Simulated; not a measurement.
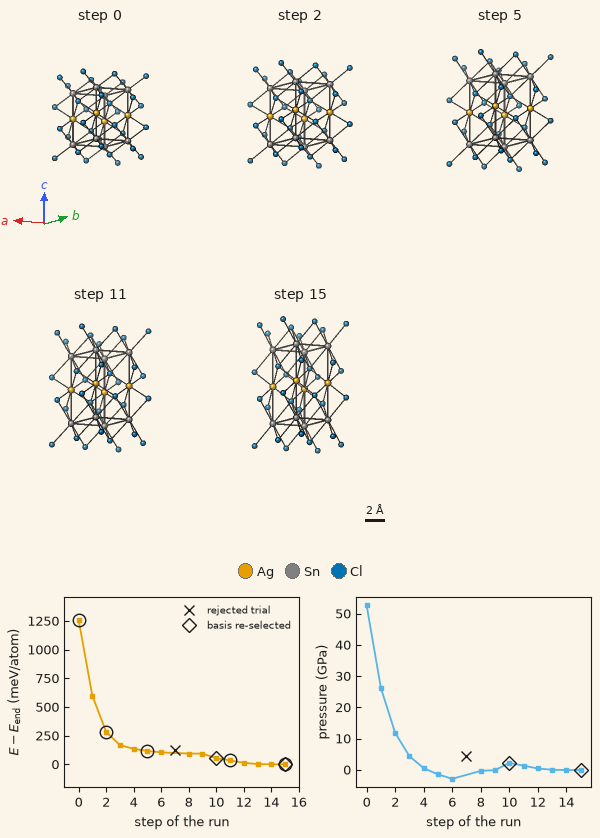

Frames of a relaxation of solid AgSnCl₂ (a generated structure, set up in P-3m1) (coarse preliminary run), marked on the history of the run. Style: ball-and-stick. Shown: the cell of the calculation, from a free direction.

Method: DFT PBE, scalar-relativistic, plane waves, PAW. Set-up: plane-wave cutoff 420 eV; k-point mesh 6 × 6 × 4; occupations gaussian; smearing width 0.1 eV; no spin polarisation; cell and atoms relaxed; force threshold 0.04 eV/Å; at most 70 steps.

Q: Describe the path.

A: Over 12 accepted moves (15 points after the start) the energy falls by 1260 meV per atom. Largest force component: 2.4 eV/Å at the start, 0.0093 eV/Å at the end. The pressure goes from 52.63 to −0.06 GPa. The line search rejected the trial step at point 7 of the run, counted from 0. The SCF was repeated twice at an unchanged geometry on a basis and grid sized afresh for the cell, which shifted the energy by 39.2 meV per atom at most. The largest moves relative to the cell, 0.37 Å, are those of Cl atoms. Ag and Sn stay in place. The drawn cell changes as follows: a = b 3.606 → 3.615 Å (+0.3 %), c 5.854 → 8.441 Å (+44.2 %); the volume changes by +45.0 %. Among the contacts that change: Cl–Sn 2.520 → 3.196 Å, Ag–Cl 2.570 → 2.756 Å. Among the angles between lasting bonds that change: Cl–Ag–Cl 89.1° → 82.0°, Ag–Cl–Ag 89.1° → 82.0°, Cl–Ag–Cl 90.9° → 98.0°. The space group stays P-3m1 (No. 164). Energy changes below include the shifts from bases selected anew. From step 0 to 2: Cl atoms move most (0.15 Å), volume +30.2 %, energy −976 meV per atom. From step 2 to 5: Cl atoms move most (0.14 Å), volume +17.3 %, energy −167 meV per atom. From step 5 to 11: Cl atoms move most (0.07 Å), volume −4.0 %, energy −82.7 meV per atom. From step 11 to 15: Cl atoms move most (0.07 Å), volume −1.2 %, energy −33.9 meV per atom.

```json
{"step": "0", "E − E(0), meV/atom": "0.00", "largest force component, eV/Å": "2.4231", "pressure, GPa": "52.63", "volume, Å³/atom": "16.481", "note": ""}
{"step": "1", "E − E(0), meV/atom": "-662.59", "largest force component, eV/Å": "1.2024", "pressure, GPa": "26.17", "volume, Å³/atom": "18.991", "note": ""}
{"step": "2", "E − E(0), meV/atom": "-975.71", "largest force component, eV/Å": "0.5855", "pressure, GPa": "11.82", "volume, Å³/atom": "21.465", "note": ""}
{"step": "3", "E − E(0), meV/atom": "-1091.96", "largest force component, eV/Å": "0.2938", "pressure, GPa": "4.36", "volume, Å³/atom": "23.517", "note": ""}
{"step": "4", "E − E(0), meV/atom": "-1124.24", "largest force component, eV/Å": "0.2338", "pressure, GPa": "0.52", "volume, Å³/atom": "24.836", "note": ""}
{"step": "5", "E − E(0), meV/atom": "-1142.83", "largest force component, eV/Å": "0.3443", "pressure, GPa": "-1.45", "volume, Å³/atom": "25.188", "note": ""}
{"step": "6", "E − E(0), meV/atom": "-1155.00", "largest force component, eV/Å": "0.1054", "pressure, GPa": "-2.88", "volume, Å³/atom": "25.000", "note": ""}
{"step": "7", "E − E(0), meV/atom": "-1134.97", "largest force component, eV/Å": "0.7160", "pressure, GPa": "4.35", "volume, Å³/atom": "22.540", "note": "rejected"}
{"step": "8", "E − E(0), meV/atom": "-1165.24", "largest force component, eV/Å": "0.0459", "pressure, GPa": "-0.35", "volume, Å³/atom": "24.096", "note": ""}
{"step": "9", "E − E(0), meV/atom": "-1165.93", "largest force component, eV/Å": "0.0150", "pressure, GPa": "-0.11", "volume, Å³/atom": "23.922", "note": ""}
{"step": "10", "E − E(0), meV/atom": "-1205.09", "largest force component, eV/Å": "0.0146", "pressure, GPa": "2.21", "volume, Å³/atom": "23.922", "note": "same geometry, new basis"}
{"step": "11", "E − E(0), meV/atom": "-1225.56", "largest force component, eV/Å": "0.0384", "pressure, GPa": "1.32", "volume, Å³/atom": "24.180", "note": ""}
{"step": "12", "E − E(0), meV/atom": "-1245.71", "largest force component, eV/Å": "0.0433", "pressure, GPa": "0.43", "volume, Å³/atom": "24.343", "note": ""}
{"step": "13", "E − E(0), meV/atom": "-1257.34", "largest force component, eV/Å": "0.0339", "pressure, GPa": "0.01", "volume, Å³/atom": "24.154", "note": ""}
{"step": "14", "E − E(0), meV/atom": "-1259.20", "largest force component, eV/Å": "0.0089", "pressure, GPa": "-0.09", "volume, Å³/atom": "23.889", "note": ""}
{"step": "15", "E − E(0), meV/atom": "-1259.51", "largest force component, eV/Å": "0.0093", "pressure, GPa": "-0.06", "volume, Å³/atom": "23.889", "note": "same geometry, new basis"}
```

The PBE cell relaxation behind this (4 atoms in its input) took 52 s on one thread of Arm Neoverse V2, with a peak memory of 0.4 GiB. Launch command: `dft run input.yaml --threads 1 --pin off --max-ram 2560MiB --backend cpu --events-out ev --progress --plain --runs-dir out`. The host was shared with other jobs. The program was a development build.
